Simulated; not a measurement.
**C3H7NOSi (SMILES C[SiH](C)N=C=O): density, localisation and related maps**

```xyz
13

C    -1.0322   -0.5429    1.3357
Si    0.3098    0.1624    0.3168
C     1.1785   -1.1366   -0.6403
N    -0.3103    1.2432   -0.8564
C    -0.6203    2.2004   -1.4701
O    -0.8612    3.2034   -2.0559
H    -0.6927   -1.1866    2.0961
H    -1.7605   -1.0243    0.6955
H    -1.6188    0.3230    1.8736
H     1.2512    0.9469    1.1843
H     1.9892   -0.7053   -1.2297
H     1.7022   -1.8518    0.0646
H     0.4855   -1.6666   -1.2994
```

The calculation used SCF r2SCAN, Gaussian basis.

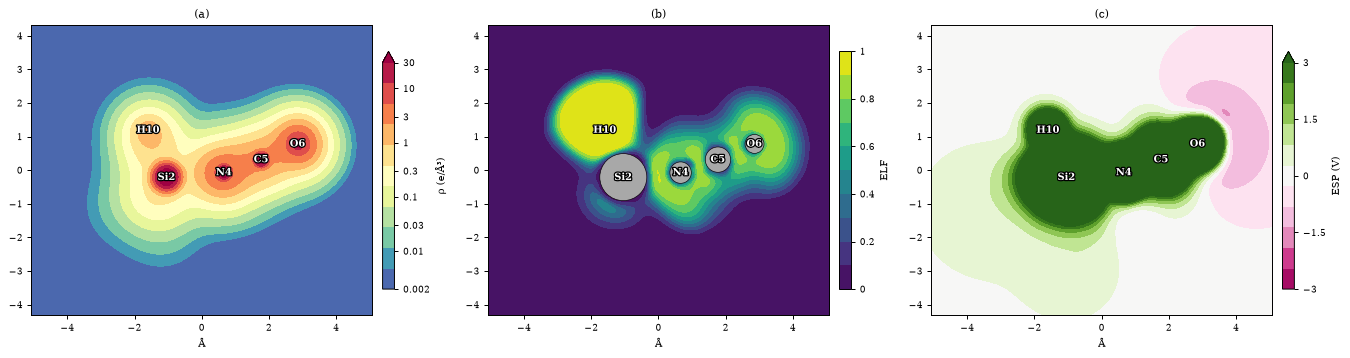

Figure 1. (a) electron density; (b) ELF; (c) molecular electrostatic potential on the plane of atoms N4, Si2 and H10. Grey discs cover the atomic cores in the ELF map.

**Describe what can be read from this map.**

Atoms in the plane: Si, N, C, O and H. C–N (1.18 Å): the density is about 3.1 e/Å³ at the midpoint; the ELF peaks at about 0.85 between the atoms: a short, multiple covalent bond. C–O (1.19 Å): the density is about 3.4 e/Å³ at the midpoint; the ELF peaks at about 0.85 between the atoms: a short, multiple covalent bond. Si–N (1.71 Å): the density is about 0.96 e/Å³ at the midpoint; the ELF peaks at about 0.90 between the atoms: a shared but strongly polarised pair. Si–H (1.50 Å): the density is about 0.74 e/Å³ at the midpoint; the ELF climbs to about 1 towards the hydrogen, as it does in any bond to H. The ELF also peaks beside O6, away from the bonds: lone-pair regions. In this plane, outside the dense part of the molecule, the potential is most negative (−1.4 V) near O6.

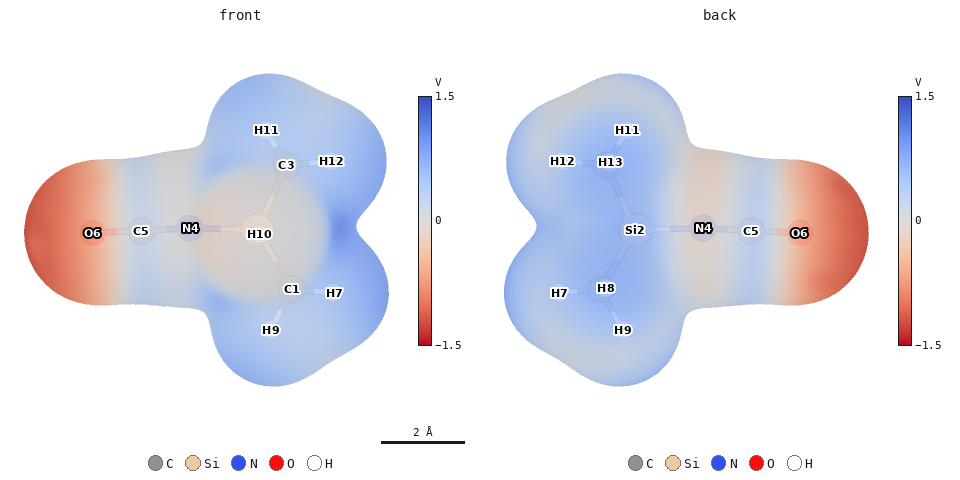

Figure 2. The molecular electrostatic potential painted on the density surface at 0.001 e/bohr³, seen from the front and from behind; the colour scale runs from red (negative) to blue (positive).

**Describe the electrostatic potential map.**

The most negative region (about −1.2 V) lies over O6, the most positive (about +0.9 V) over Si2. O6 is a likely acceptor of a hydrogen bond.

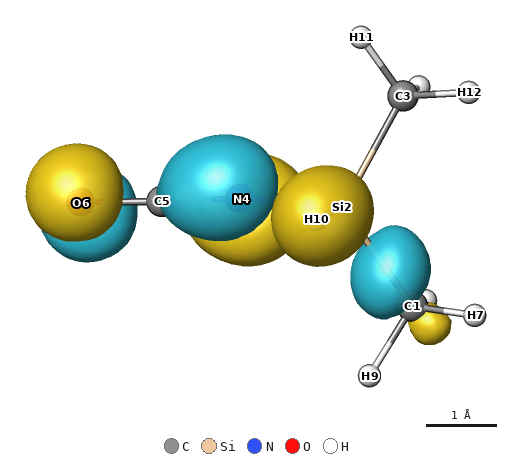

Figure 3. The HOMO−1 at ±0.15 Å⁻³ᐟ² (yellow and cyan are the two phases), seen at a tilt.

**Describe this orbital and give its energy.**

Its weight (Hirshfeld) is mainly on N4 (about 35 %), O6 (about 30 %), C5 (about 10 %), H10 (about 10 %) and C1 (about 5 %). Its energy is −7.08 eV.

Cost: the run behind this (13 atoms in its input) took 7.3 s of wall time on one thread of Intel Xeon Platinum 8259CL (Skylake/Cascade Lake). The host was shared, so the time is rough. The program was a development build.
